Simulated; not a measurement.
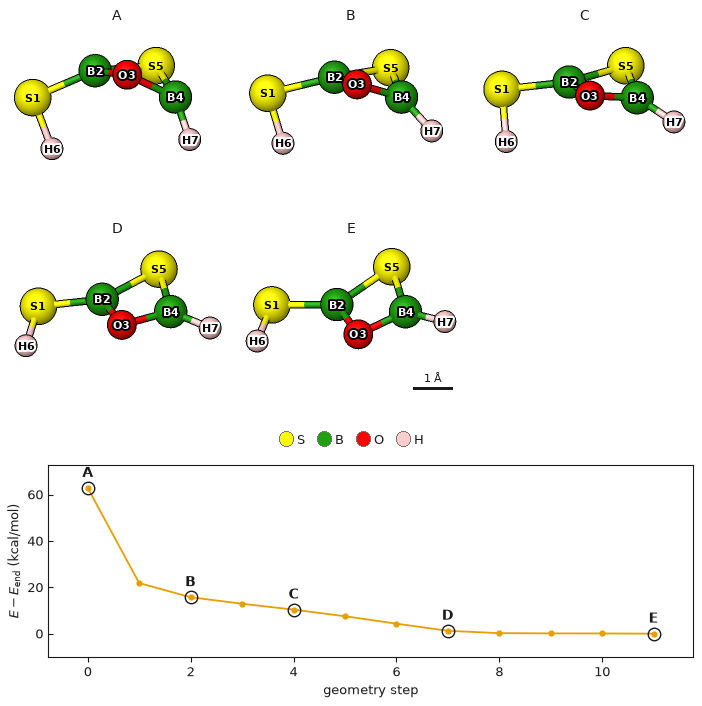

Frames of a relaxation of B2H2S2O (coarse preliminary run), marked on the history of the run. The picture is a ball-and-stick view, seen at a tilt.

The start comes from a force field.

Computed with RKS PBE-D4/def2-SVP.

Input file:
```yaml
crystal:
  periodic: [false, false, false]
  atoms:
    - {symbol: S, position_ang: [-1.800500, 0.408900, 1.354600]}
    - {symbol: B, position_ang: [-0.056000, 0.041400, 0.960700]}
    - {symbol: O, position_ang: [0.564100, -1.111700, 0.317200]}
    - {symbol: B, position_ang: [1.261600, -0.466300, -0.858900]}
    - {symbol: S, position_ang: [1.337000, 1.039200, 0.199300]}
    - {symbol: H, position_ang: [-2.165100, 0.577000, -0.025700]}
    - {symbol: H, position_ang: [0.920200, -0.556400, -1.992900]}
basis:
  gaussian: {orbitals: def2-SVP}
hamiltonian: {xc: pbe, dispersion: d4}
relax: {f_tol: 0.03, max_steps: 200}
```

Launched with:
```bash
dft run in.yaml --threads 2 --pin off --events-out ev --progress --plain --max-ram 4352MiB
```

Question: Describe the path.

Answer: O3 moves most after the best rigid fit: 1.29 Å. Largest moves by element: O 1.29 Å, H 1.11 Å, B 0.63 Å, S 0.44 Å. Some distances before and after: B2–B4 2.303 → 1.965 Å, O3–B4 1.512 → 1.400 Å, S1–H6 1.438 → 1.365 Å, B2–O3 1.459 → 1.407 Å. Bond angles that change, for instance: O3–B4–S5 85.5° → 103.9°, O3–B2–S5 85.7° → 103.1°, B2–O3–B4 101.6° → 88.9°. After 11 geometry steps the energy has fallen by 62.8 kcal/mol. Largest force component: 5 eV/Å at the start, 0.017 eV/Å at the end. From step 0 to 2: H7 moves most (0.33 Å), energy −47.1 kcal/mol. From step 2 to 4: H6 moves most (0.33 Å), energy −5.35 kcal/mol. From step 4 to 7: H6 moves most (0.58 Å), energy −9.14 kcal/mol. From step 7 to 11: O3 moves most (0.28 Å), energy −1.23 kcal/mol.

Cost: a run of the calculation behind this (7 atoms in its input) took 17 s on 2 threads of Arm Neoverse V2. The host was shared, and the program was a development build.
